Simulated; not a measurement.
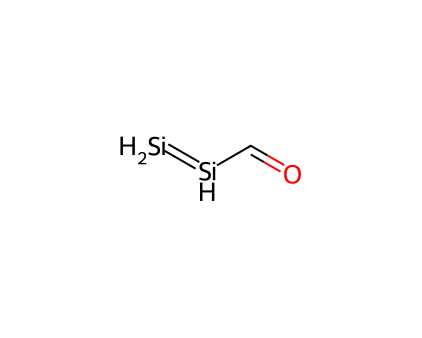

Structural formula above. The computed structure is the end point of a PBE0-D4/def2-TZVP optimisation. No frequency run is at hand to confirm it as a minimum.

What does the molecule look like in three dimensions?

The molecule is CH₄OSi₂. SMILES: `O=C[SiH]=[SiH2]`. It has no ring. Among its groups: Si–H bond. Coordination: 1 C trigonal planar; 2 Si trigonal planar.

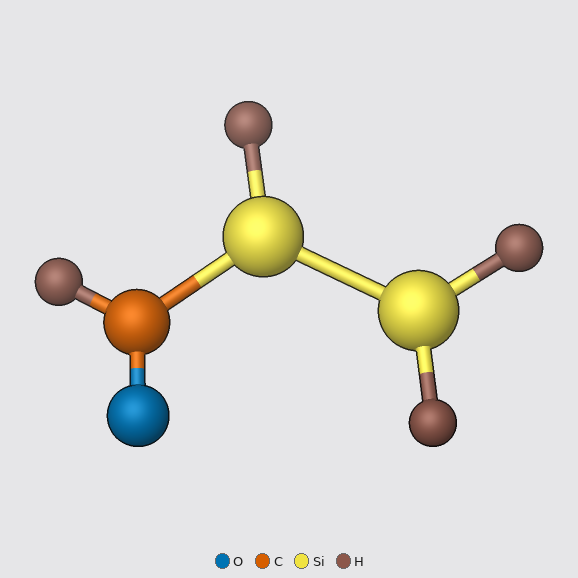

Time and hardware: the PBE0-D4/def2-TZVP relaxation behind this (8 atoms in its input) took 58 s (wall time) on 2 threads of Arm Neoverse V1. The host was shared, so the time is rough. The program was a development build.
